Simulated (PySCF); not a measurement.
**C3H9F3Si2: density, localisation and related maps**

Input file:

```
{"job": {"kind": "uv", "xc": "CAM-B3LYP", "basis": "def2-SVPD", "nstates": 8, "ntriplets": 3}, "charge": 0, "multiplicity": 1}
F      2.783243    -0.149797    -1.765018
C      2.870529     0.410461    -0.540226
F      4.129353     0.179278    -0.116577
F      2.782520     1.743220    -0.734794
Si     1.530846    -0.265406     0.700855
C     -0.156573     0.117689    -0.068014
C     -1.313853    -0.428056     0.772298
Si    -3.016186    -0.007579     0.025366
H      1.825387    -1.694652     0.807363
H      1.800351     0.453005     1.946578
H     -0.276238     1.198241    -0.186139
H     -0.213879    -0.306604    -1.074221
H     -1.205966    -1.508816     0.870431
H     -1.245475    -0.026132     1.783965
H     -3.082134    -0.550979    -1.332178
H     -4.058102    -0.600841     0.862638
H     -3.160821     1.448998    -0.013851
```

Run with:

```sh
OMP_NUM_THREADS=1 python probes_run.py task.json out
```

Geometry: GFN2-xTB.

Theory: CAM-B3LYP/def2-SVPD, SCF density, gas phase in PySCF 2.14.0.

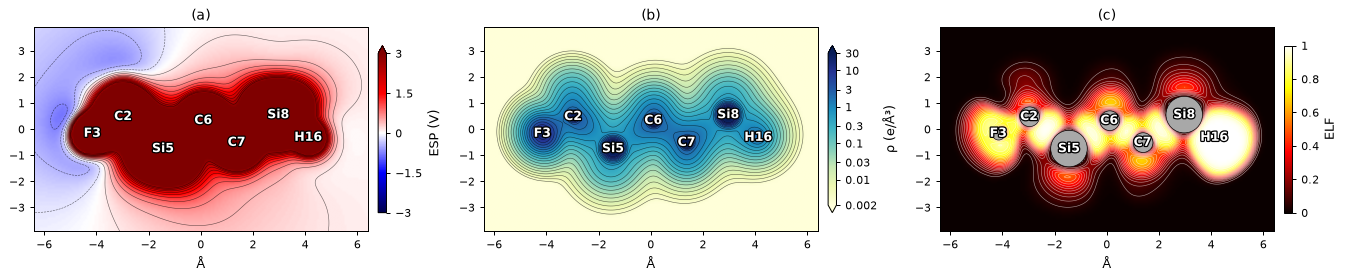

Figure 1. (a) electrostatic potential; (b) electron density; (c) electron localisation function on the plane of atoms C7, Si8 and H16. Grey discs cover the atomic cores in the ELF map.

Interpret the plot.

Answer.
- The section cuts through C, F, Si and H sites.
- C–F (1.35 Å): ρ at the midpoint is about 2.3 e/Å³, with its minimum of 1.8 e/Å³ about 0.5 Å from C; the ELF peaks at about 0.85 between the atoms; a shared but strongly polarised pair.
- C–C (1.53 Å): ρ at the midpoint is about 1.6 e/Å³; the ELF peaks at about 0.95 between the atoms (a shared electron pair).
- C–Si (1.89 Å): the density is about 0.96 e/Å³ at the midpoint; the ELF peaks at about 0.95 between the atoms: a shared electron pair.
- C–Si (1.95 Å): ρ is about 0.93 e/Å³ halfway; the ELF peaks at about 1 between the atoms: localised, covalent bonding.
- Si–H (1.46 Å): ρ is about 0.79 e/Å³ halfway; the ELF climbs to about 1 towards the hydrogen, as it does in any bond to H.
- The ELF also peaks beside F3, away from the bonds: lone-pair regions.
- In this plane, outside the dense part of the molecule, the potential is most negative (−0.8 V) near F3.

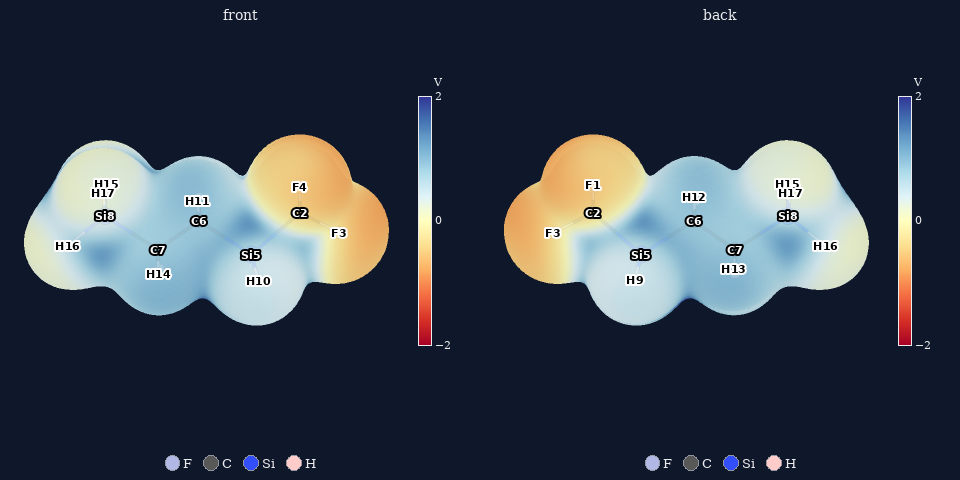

Figure 2. The electrostatic potential painted on the density surface at 0.002 e/bohr³, seen from the front and from behind; red is negative and blue positive.

Where is the surface potential most negative and most positive?

Answer. The most negative region (about −0.8 V) lies over F1, F3 and F4, the most positive (about +1.6 V) over Si5.

Cost: the TDDFT CAM-B3LYP/def2-SVPD run behind this (17 atoms in its input) took 85 s on one thread of Arm Neoverse V1, with a peak memory of 1.2 GiB. The host was shared, so the time is rough.
